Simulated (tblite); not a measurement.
**Run report: C₇H₅F, geometry relaxation**

System: C₇H₅F.
Method: GFN2-xTB geometry optimisation, gas phase (tblite 0.8.0).

It belongs to a series of runs on one base structure; here: H on C replaced by ethynyl.

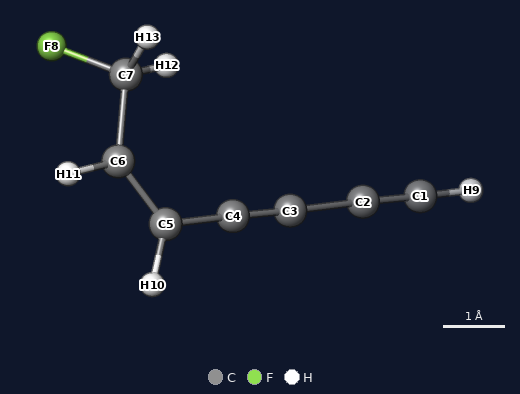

**Figure 1.** The starting structure (ball-and-stick view, seen at a tilt; atoms are numbered from 1 in the order of the input).

### Input
```
{"job": {"kind": "relax", "xc": "GFN2-xTB", "basis": "xTB"}, "charge": 0, "multiplicity": 1}
C      2.623100     3.321100    -0.200600
C      2.102800     2.244300    -0.121900
C      1.466200     0.845100     0.003100
C      0.946700    -0.227500     0.078500
C      0.353400    -1.523100     0.199000
C     -0.974200    -1.726100     0.250700
C     -2.049000    -0.692000     0.199700
F     -3.000800    -1.080500    -0.678600
H      3.069500     4.282700    -0.277200
H      1.021800    -2.376700     0.231500
H     -1.330100    -2.751000     0.331700
H     -1.701100     0.288300    -0.105400
H     -2.532700    -0.604200     1.193200
```

The first line tells a small driver script what to run in tblite; the rest is the geometry in Å.

Launch command:
```bash
OMP_NUM_THREADS=1 python <driver script> task.json out
```

### What the program printed
```
step      E/eV     max force
  0    -600.88351    6.153
  1    -600.86363    7.187
  2    -601.29461    2.061
  3    -601.36200    2.223
  4    -601.42615    2.097
  5    -601.47007    0.626
  6    -601.48836    0.526
  7    -601.50189    0.567
  8    -601.51025    0.242
  9    -601.51283    0.166
 10    -601.51507    0.149
 11    -601.51644    0.136
 12    -601.51745    0.103
 13    -601.51821    0.086
 14    -601.51887    0.086
 15    -601.51931    0.077
 16    -601.51960    0.083
 17    -601.51997    0.089
 18    -601.52053    0.102
 19    -601.52115    0.094
 20    -601.52155    0.043
 21    -601.52173    0.031
 22    -601.52187    0.041
 23    -601.52206    0.059
 24    -601.52229    0.054
 25    -601.52250    0.046
 26    -601.52264    0.044
 27    -601.52279    0.042
 28    -601.52298    0.041
 29    -601.52316    0.041
 30    -601.52328    0.031
 31    -601.52335    0.031
 32    -601.52344    0.036
 33    -601.52358    0.036
 34    -601.52372    0.034
 35    -601.52382    0.026
 36    -601.52388    0.022
 37    -601.52394    0.023
 38    -601.52402    0.024
 39    -601.52415    0.033
 40    -601.52430    0.040
 41    -601.52450    0.043
 42    -601.52479    0.052
 43    -601.52518    0.062
 44    -601.52562    0.056
 45    -601.52598    0.042
 46    -601.52624    0.033
 47    -601.52646    0.035
 48    -601.52662    0.028
 49    -601.52672    0.025
 50    -601.52678    0.017
 51    -601.52685    0.023
 52    -601.52692    0.019
 53    -601.52700    0.018
 54    -601.52703    0.020
 55    -601.52719    0.024
 56    -601.52729    0.027
 57    -601.52739    0.024
 58    -601.52745    0.019
 59    -601.52750    0.017
 60    -601.52756    0.019
 61    -601.52764    0.028
 62    -601.52776    0.035
 63    -601.52791    0.040
 64    -601.52809    0.041
 65    -601.52823    0.026
 66    -601.52831    0.046
 67    -601.52839    0.017
 68    -601.52846    0.017
 69    -601.52853    0.020
 70    -601.52860    0.018
 71    -601.52865    0.019
 72    -601.52870    0.016
 73    -601.52875    0.013
 74    -601.52878    0.011
 75    -601.52881    0.012
 76    -601.52883    0.015
 77    -601.52885    0.017
 78    -601.52889    0.017
 79    -601.52893    0.016
 80    -601.52896    0.014
 81    -601.52898    0.010
```

### Trajectory as extended XYZ (Å, eV, eV/Å), 17 of the 82 frames kept, from step=0 to step=81
```
13
Properties=species:S:1:pos:R:3:forces:R:3 step=0 energy=-600.88351
C     2.6231    3.3211   -0.2006    0.1000   0.2500  -0.0210
C     2.1028    2.2443   -0.1219   -1.9800  -4.4700   0.4180
C     1.4662    0.8451    0.0031    2.5290   5.5860  -0.5100
C     0.9467   -0.2275    0.0785   -0.7640  -1.7540   0.2030
C     0.3534   -1.5231    0.1990   -0.4500   0.6950  -0.1320
C    -0.9742   -1.7261    0.2507    0.7780  -0.2560   0.0380
C    -2.0490   -0.6920    0.1997    0.3980  -0.0740   0.7990
F    -3.0008   -1.0805   -0.6786   -0.6700  -0.1780  -0.4630
H     3.0695    4.2827   -0.2772   -0.2320  -0.4870   0.0320
H     1.0218   -2.3767    0.2315    0.0400   0.2290   0.0260
H    -1.3301   -2.7510    0.3317   -0.0300   0.2270  -0.0400
H    -1.7011    0.2883   -0.1054    0.2550   0.2720  -0.1440
H    -2.5327   -0.6042    1.1932    0.0250  -0.0400  -0.2040
13
Properties=species:S:1:pos:R:3:forces:R:3 step=5 energy=-601.47007
C     2.5838    3.2434   -0.1952    0.0830   0.1910  -0.0160
C     2.0702    2.1551   -0.1106   -0.0650  -0.2110   0.0250
C     1.4961    0.9257   -0.0084   -0.2850  -0.5560   0.0350
C     0.9731   -0.1741    0.0807   -0.1370  -0.1130   0.0290
C     0.3683   -1.4588    0.1879   -0.0660   0.0160   0.0060
C    -0.9467   -1.7191    0.2527    0.0170   0.1770  -0.0450
C    -2.0373   -0.6955    0.2105    0.0380   0.0560   0.0260
F    -3.0171   -1.0821   -0.6814    0.0380  -0.0010   0.0590
H     3.0298    4.1987   -0.2711   -0.1420  -0.3000   0.0210
H     1.0216   -2.3357    0.2313    0.1140   0.5070  -0.0260
H    -1.3257   -2.7399    0.3287    0.3070   0.2880  -0.0430
H    -1.6853    0.2906   -0.1100    0.0610  -0.0300  -0.0160
H    -2.5351   -0.6077    1.1885    0.0380  -0.0240  -0.0540
13
Properties=species:S:1:pos:R:3:forces:R:3 step=10 energy=-601.51507
C     2.5689    3.2140   -0.1932    0.0650   0.1340  -0.0120
C     2.0618    2.1240   -0.1066   -0.0280  -0.0550   0.0020
C     1.4808    0.9036   -0.0082    0.0030   0.0310   0.0030
C     0.9491   -0.1823    0.0853   -0.0940   0.0220   0.0060
C     0.3607   -1.4496    0.1878    0.0200  -0.0110   0.0070
C    -0.9488   -1.6985    0.2484    0.0990  -0.0690   0.0060
C    -2.0360   -0.6835    0.2101    0.0030   0.0070  -0.0070
F    -3.0146   -1.0814   -0.6754   -0.0250   0.0450  -0.0130
H     3.0133    4.1636   -0.2689   -0.0450  -0.1050   0.0070
H     1.0548   -2.2797    0.2287    0.0630   0.0040   0.0040
H    -1.2890   -2.7182    0.3227   -0.0530  -0.1110  -0.0070
H    -1.6748    0.2959   -0.1147   -0.0170   0.0470  -0.0120
H    -2.5306   -0.6074    1.1877    0.0090   0.0630   0.0160
13
Properties=species:S:1:pos:R:3:forces:R:3 step=15 energy=-601.51931
C     2.5675    3.2101   -0.1932   -0.0180  -0.0420   0.0030
C     2.0588    2.1203   -0.1067   -0.0090   0.0310  -0.0010
C     1.4758    0.9018   -0.0067   -0.0130   0.0140   0.0030
C     0.9272   -0.1756    0.0873    0.0020   0.0110   0.0070
C     0.3627   -1.4534    0.1898   -0.0300  -0.0030   0.0030
C    -0.9454   -1.7106    0.2481   -0.0500   0.0040  -0.0110
C    -2.0296   -0.6835    0.2092   -0.0060   0.0010  -0.0030
F    -3.0159   -1.0702   -0.6739    0.0070  -0.0010   0.0110
H     3.0112    4.1559   -0.2687    0.0200   0.0240  -0.0040
H     1.0749   -2.2691    0.2294    0.0040   0.0010   0.0070
H    -1.2920   -2.7316    0.3191   -0.0080   0.0040  -0.0100
H    -1.6756    0.3001   -0.1171    0.0630  -0.0430  -0.0060
H    -2.5240   -0.5937    1.1870    0.0380  -0.0020   0.0030
13
Properties=species:S:1:pos:R:3:forces:R:3 step=20 energy=-601.52155
C     2.5674    3.2076   -0.1936    0.0100   0.0380  -0.0030
C     2.0469    2.1238   -0.1061   -0.0170  -0.0180   0.0080
C     1.4631    0.9055   -0.0038   -0.0280   0.0060   0.0030
C     0.9098   -0.1697    0.0928   -0.0050  -0.0150   0.0030
C     0.3551   -1.4539    0.1922    0.0280   0.0000   0.0020
C    -0.9512   -1.7220    0.2434    0.0410  -0.0050   0.0020
C    -2.0235   -0.6865    0.2072    0.0130   0.0130  -0.0010
F    -3.0186   -1.0605   -0.6685   -0.0280   0.0070   0.0110
H     3.0155    4.1529   -0.2700   -0.0040  -0.0260  -0.0010
H     1.0813   -2.2574    0.2336   -0.0280  -0.0200   0.0060
H    -1.3021   -2.7412    0.3108    0.0230  -0.0110  -0.0100
H    -1.6451    0.2849   -0.1240    0.0110   0.0300  -0.0290
H    -2.5032   -0.5830    1.1897   -0.0150   0.0010   0.0110
13
Properties=species:S:1:pos:R:3:forces:R:3 step=25 energy=-601.52250
C     2.5644    3.2072   -0.1938   -0.0170  -0.0200   0.0020
C     2.0384    2.1259   -0.1038   -0.0140   0.0160   0.0010
C     1.4494    0.9101   -0.0014   -0.0010   0.0030   0.0060
C     0.9066   -0.1703    0.0957    0.0310  -0.0100   0.0050
C     0.3572   -1.4561    0.1938   -0.0090  -0.0090   0.0000
C    -0.9488   -1.7246    0.2413   -0.0210   0.0090  -0.0110
C    -2.0179   -0.6840    0.2061   -0.0130  -0.0030  -0.0050
F    -3.0240   -1.0536   -0.6600    0.0100  -0.0030  -0.0050
H     3.0187    4.1486   -0.2715    0.0060   0.0000  -0.0020
H     1.0780   -2.2634    0.2373    0.0200  -0.0050   0.0010
H    -1.2963   -2.7454    0.3042   -0.0040   0.0090  -0.0030
H    -1.6336    0.2839   -0.1342   -0.0240  -0.0160   0.0120
H    -2.4964   -0.5777    1.1900    0.0360   0.0290  -0.0010
13
Properties=species:S:1:pos:R:3:forces:R:3 step=30 energy=-601.52328
C     2.5579    3.2060   -0.1937    0.0000   0.0090   0.0010
C     2.0225    2.1299   -0.1005   -0.0030  -0.0070   0.0030
C     1.4339    0.9141    0.0038    0.0060  -0.0100   0.0060
C     0.9108   -0.1759    0.1011   -0.0050  -0.0020   0.0030
C     0.3589   -1.4611    0.1956    0.0090  -0.0020  -0.0010
C    -0.9484   -1.7267    0.2354    0.0130  -0.0020   0.0020
C    -2.0140   -0.6826    0.2030    0.0160   0.0100  -0.0010
F    -3.0288   -1.0481   -0.6532   -0.0010  -0.0180   0.0160
H     3.0230    4.1420   -0.2739   -0.0080   0.0000  -0.0020
H     1.0798   -2.2686    0.2415   -0.0030   0.0010  -0.0020
H    -1.2945   -2.7478    0.2958   -0.0260   0.0080  -0.0050
H    -1.6278    0.2810   -0.1432    0.0040   0.0220  -0.0210
H    -2.4776   -0.5618    1.1920   -0.0020  -0.0090   0.0010
13
Properties=species:S:1:pos:R:3:forces:R:3 step=35 energy=-601.52382
C     2.5513    3.2055   -0.1930   -0.0030  -0.0090   0.0020
C     2.0126    2.1312   -0.0968    0.0200  -0.0020   0.0050
C     1.4284    0.9136    0.0098    0.0070   0.0010   0.0010
C     0.9147   -0.1808    0.1059   -0.0050   0.0060   0.0000
C     0.3627   -1.4660    0.1964   -0.0030  -0.0020   0.0040
C    -0.9457   -1.7257    0.2319   -0.0090   0.0090   0.0010
C    -2.0073   -0.6772    0.2005   -0.0110  -0.0040   0.0010
F    -3.0302   -1.0530   -0.6419    0.0000   0.0040   0.0010
H     3.0217    4.1385   -0.2763   -0.0150   0.0090  -0.0010
H     1.0817   -2.2744    0.2427    0.0030  -0.0130  -0.0040
H    -1.3037   -2.7433    0.2884    0.0080   0.0090  -0.0040
H    -1.6266    0.2859   -0.1566   -0.0040  -0.0250  -0.0040
H    -2.4640   -0.5538    1.1926    0.0130   0.0170  -0.0010
13
Properties=species:S:1:pos:R:3:forces:R:3 step=40 energy=-601.52430
C     2.5454    3.2046   -0.1918    0.0030   0.0080   0.0010
C     2.0113    2.1286   -0.0905   -0.0030  -0.0040  -0.0010
C     1.4255    0.9120    0.0167    0.0190  -0.0130   0.0050
C     0.9141   -0.1836    0.1115    0.0250  -0.0150   0.0060
C     0.3649   -1.4706    0.1988   -0.0130   0.0080  -0.0100
C    -0.9446   -1.7245    0.2290   -0.0040  -0.0210  -0.0030
C    -2.0034   -0.6744    0.1981    0.0110   0.0090  -0.0040
F    -3.0355   -1.0551   -0.6299   -0.0130  -0.0040   0.0200
H     3.0119    4.1392   -0.2792   -0.0090   0.0060   0.0020
H     1.0821   -2.2821    0.2420   -0.0190   0.0280   0.0000
H    -1.3091   -2.7391    0.2788    0.0090  -0.0380   0.0060
H    -1.6226    0.2810   -0.1749    0.0070   0.0270  -0.0140
H    -2.4445   -0.5356    1.1950   -0.0130   0.0080  -0.0060
13
Properties=species:S:1:pos:R:3:forces:R:3 step=46 energy=-601.52624
C     2.5237    3.2037   -0.1858   -0.0040   0.0130   0.0020
C     2.0153    2.1169   -0.0677   -0.0170  -0.0010  -0.0050
C     1.4396    0.8958    0.0445    0.0230  -0.0130   0.0000
C     0.9305   -0.2015    0.1333   -0.0170   0.0070  -0.0130
C     0.3654   -1.4825    0.2007    0.0200  -0.0050   0.0000
C    -0.9463   -1.7259    0.2175    0.0180   0.0120  -0.0050
C    -1.9896   -0.6598    0.1874   -0.0200  -0.0060  -0.0060
F    -3.0627   -1.0661   -0.5722   -0.0270   0.0180   0.0070
H     2.9633    4.1499   -0.2874    0.0050  -0.0060   0.0090
H     1.0735   -2.3005    0.2367    0.0130  -0.0150   0.0100
H    -1.3187   -2.7396    0.2504    0.0000   0.0250   0.0120
H    -1.6146    0.2730   -0.2485    0.0000  -0.0250   0.0010
H    -2.3840   -0.4630    1.1947    0.0060  -0.0050  -0.0130
13
Properties=species:S:1:pos:R:3:forces:R:3 step=51 energy=-601.52685
C     2.5076    3.2038   -0.1814   -0.0060  -0.0080   0.0060
C     2.0101    2.1127   -0.0561    0.0090   0.0020  -0.0030
C     1.4498    0.8849    0.0601   -0.0070   0.0040  -0.0130
C     0.9366   -0.2108    0.1424    0.0080   0.0020  -0.0130
C     0.3699   -1.4913    0.2020   -0.0150   0.0010   0.0000
C    -0.9440   -1.7246    0.2088   -0.0200  -0.0020  -0.0070
C    -1.9824   -0.6527    0.1790    0.0150  -0.0020   0.0000
F    -3.0833   -1.0658   -0.5344   -0.0030  -0.0070  -0.0080
H     2.9393    4.1526   -0.2894    0.0040   0.0080   0.0100
H     1.0726   -2.3143    0.2382    0.0030   0.0030   0.0110
H    -1.3249   -2.7345    0.2366    0.0000  -0.0070   0.0120
H    -1.6110    0.2632   -0.2924   -0.0010   0.0100  -0.0140
H    -2.3449   -0.4227    1.1904    0.0120  -0.0040   0.0190
13
Properties=species:S:1:pos:R:3:forces:R:3 step=56 energy=-601.52729
C     2.5045    3.2055   -0.1774    0.0140   0.0130   0.0020
C     2.0123    2.1115   -0.0581   -0.0010  -0.0090  -0.0060
C     1.4519    0.8831    0.0536   -0.0120   0.0020  -0.0110
C     0.9361   -0.2117    0.1333   -0.0070  -0.0030  -0.0010
C     0.3678   -1.4917    0.2005    0.0120   0.0010  -0.0080
C    -0.9460   -1.7262    0.2046    0.0190  -0.0020   0.0190
C    -1.9815   -0.6523    0.1759   -0.0110   0.0040  -0.0120
F    -3.0893   -1.0636   -0.5287    0.0080  -0.0070   0.0180
H     2.9380    4.1547   -0.2807   -0.0080  -0.0100   0.0120
H     1.0726   -2.3128    0.2472   -0.0110   0.0020   0.0000
H    -1.3262   -2.7360    0.2447   -0.0020   0.0000  -0.0010
H    -1.6119    0.2608   -0.3033   -0.0010   0.0010   0.0100
H    -2.3326   -0.4208    1.1921    0.0000   0.0090  -0.0220
13
Properties=species:S:1:pos:R:3:forces:R:3 step=61 energy=-601.52764
C     2.4926    3.2049   -0.1693    0.0020  -0.0090   0.0020
C     2.0102    2.1060   -0.0531   -0.0130   0.0070  -0.0090
C     1.4512    0.8768    0.0550    0.0050  -0.0010  -0.0080
C     0.9413   -0.2208    0.1331    0.0030   0.0010  -0.0030
C     0.3704   -1.4993    0.1991   -0.0040  -0.0010   0.0130
C    -0.9446   -1.7264    0.1997   -0.0070   0.0020  -0.0070
C    -1.9731   -0.6454    0.1665    0.0080  -0.0010   0.0180
F    -3.1042   -1.0680   -0.4902    0.0020  -0.0070  -0.0100
H     2.9172    4.1577   -0.2706    0.0070   0.0040   0.0120
H     1.0694   -2.3240    0.2550    0.0070  -0.0020  -0.0130
H    -1.3324   -2.7333    0.2388    0.0020   0.0020   0.0060
H    -1.6118    0.2534   -0.3447    0.0020  -0.0100  -0.0200
H    -2.2907   -0.3811    1.1845   -0.0150   0.0130   0.0200
13
Properties=species:S:1:pos:R:3:forces:R:3 step=66 energy=-601.52831
C     2.4993    3.2036   -0.1586   -0.0110   0.0150  -0.0030
C     2.0062    2.1070   -0.0716    0.0060  -0.0090   0.0040
C     1.4512    0.8751    0.0259   -0.0040   0.0030   0.0030
C     0.9410   -0.2217    0.1137    0.0010   0.0010   0.0120
C     0.3704   -1.4992    0.1986    0.0020  -0.0020  -0.0170
C    -0.9448   -1.7256    0.2073    0.0000   0.0000   0.0090
C    -1.9736   -0.6454    0.1662   -0.0210   0.0110  -0.0010
F    -3.1079   -1.0802   -0.4803    0.0360   0.0180   0.0220
H     2.9180    4.1615   -0.2358    0.0110  -0.0070   0.0010
H     1.0699   -2.3235    0.2591   -0.0010   0.0040  -0.0110
H    -1.3322   -2.7320    0.2589   -0.0020  -0.0030   0.0120
H    -1.6145    0.2453   -0.3624   -0.0160  -0.0270   0.0020
H    -2.2874   -0.3644    1.1828    0.0010  -0.0060  -0.0330
13
Properties=species:S:1:pos:R:3:forces:R:3 step=71 energy=-601.52865
C     2.4835    3.2045   -0.1499   -0.0040   0.0000   0.0000
C     2.0023    2.1021   -0.0676    0.0040   0.0030   0.0090
C     1.4517    0.8680    0.0265   -0.0040   0.0020   0.0050
C     0.9467   -0.2310    0.1158    0.0000   0.0020  -0.0100
C     0.3727   -1.5074    0.1957   -0.0020   0.0020   0.0150
C    -0.9439   -1.7258    0.2044   -0.0010  -0.0020   0.0100
C    -1.9651   -0.6382    0.1586    0.0030  -0.0030  -0.0040
F    -3.1211   -1.0835   -0.4362   -0.0080  -0.0050  -0.0060
H     2.9003    4.1637   -0.2209    0.0070  -0.0040  -0.0030
H     1.0683   -2.3346    0.2602   -0.0020   0.0040  -0.0180
H    -1.3387   -2.7292    0.2580    0.0010  -0.0020   0.0090
H    -1.6157    0.2287   -0.4128   -0.0010   0.0040  -0.0060
H    -2.2455   -0.3167    1.1718    0.0080  -0.0020   0.0000
13
Properties=species:S:1:pos:R:3:forces:R:3 step=76 energy=-601.52883
C     2.4804    3.2056   -0.1480    0.0060  -0.0050   0.0030
C     2.0012    2.1023   -0.0663   -0.0020   0.0030   0.0040
C     1.4487    0.8689    0.0254    0.0000   0.0020   0.0070
C     0.9460   -0.2313    0.1133   -0.0040   0.0030  -0.0020
C     0.3724   -1.5076    0.1969    0.0000  -0.0010  -0.0150
C    -0.9440   -1.7266    0.2081   -0.0010   0.0010  -0.0090
C    -1.9640   -0.6380    0.1570   -0.0010  -0.0020   0.0010
F    -3.1230   -1.0855   -0.4309    0.0000  -0.0070   0.0030
H     2.9033    4.1622   -0.2163    0.0010   0.0020  -0.0040
H     1.0685   -2.3346    0.2541    0.0010  -0.0010   0.0040
H    -1.3390   -2.7299    0.2641    0.0020   0.0020   0.0080
H    -1.6156    0.2239   -0.4228    0.0000  -0.0020   0.0020
H    -2.2391   -0.3090    1.1691   -0.0030   0.0050  -0.0020
13
Properties=species:S:1:pos:R:3:forces:R:3 step=81 energy=-601.52898
C     2.4823    3.2056   -0.1433    0.0070   0.0010   0.0010
C     2.0006    2.1033   -0.0645   -0.0010   0.0000   0.0030
C     1.4477    0.8698    0.0243   -0.0020   0.0010   0.0000
C     0.9443   -0.2305    0.1053    0.0040  -0.0010  -0.0030
C     0.3723   -1.5074    0.1915    0.0000   0.0010  -0.0030
C    -0.9439   -1.7264    0.2092    0.0000   0.0000   0.0100
C    -1.9645   -0.6386    0.1550   -0.0010  -0.0010   0.0010
F    -3.1254   -1.0929   -0.4235   -0.0040   0.0010   0.0000
H     2.9061    4.1620   -0.2103    0.0010   0.0000  -0.0030
H     1.0685   -2.3343    0.2501    0.0030   0.0050   0.0030
H    -1.3381   -2.7291    0.2778   -0.0020  -0.0020  -0.0070
H    -1.6187    0.2189   -0.4329   -0.0040  -0.0030  -0.0070
H    -2.2354   -0.2999    1.1649   -0.0020  -0.0030   0.0050
```

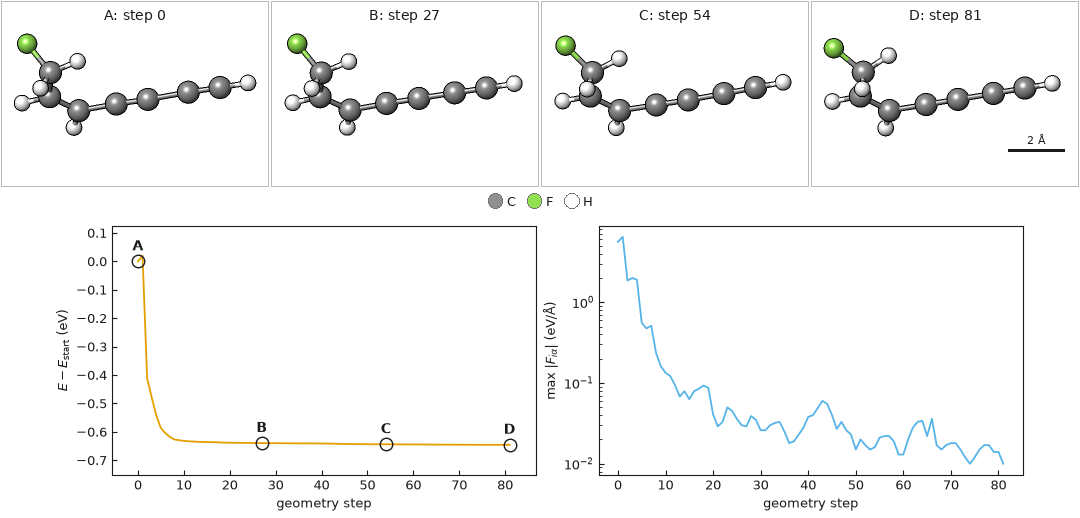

**Figure 2.** Frames of the relaxation (ball-and-stick view, seen at a tilt) above the curves, on which the letters mark them (steps are counted from 0).

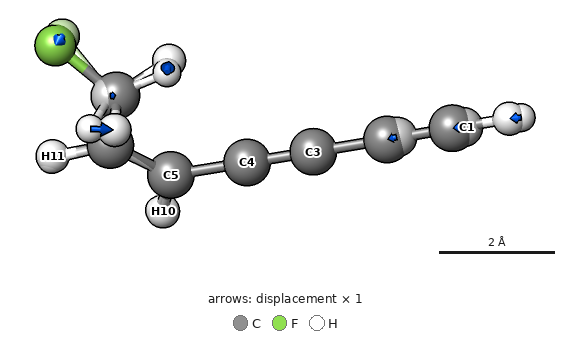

**Figure 3.** Start (faint) and end (solid) with the displacements as blue arrows, at true length (ball-and-stick view, seen at a tilt). The two geometries are laid on each other by the best rigid fit. H13 moves most after the best rigid fit: 0.43 Å. Largest moves by element: H 0.43 Å, F 0.29 Å, C 0.19 Å. Among the contacts that change: C2–C3 1.542 → 1.355 Å, C4–C5 1.430 → 1.402 Å, C7–F8 1.352 → 1.374 Å, C3–C4 1.194 → 1.213 Å. Among the angles that change: C5–C6–C7 127.3° → 123.7°, C5–C6–H11 117.9° → 120.9°. Over 81 geometry steps the energy falls by 0.645 eV. The largest force component goes from 5.6 to 0.01 eV/Å. (Atoms are counted from 1 in the order of the input.)

### Summary

| quantity | value |
| --- | --- |
| outcome | converged |
| total energy | −601.5290 eV |
| hardware | 1 CPU thread, shared host |
| wall time | 0.67 s |
| peak memory | 0.18 GiB |

Hardware: one thread of Arm Neoverse N1. The machine was shared with other jobs.
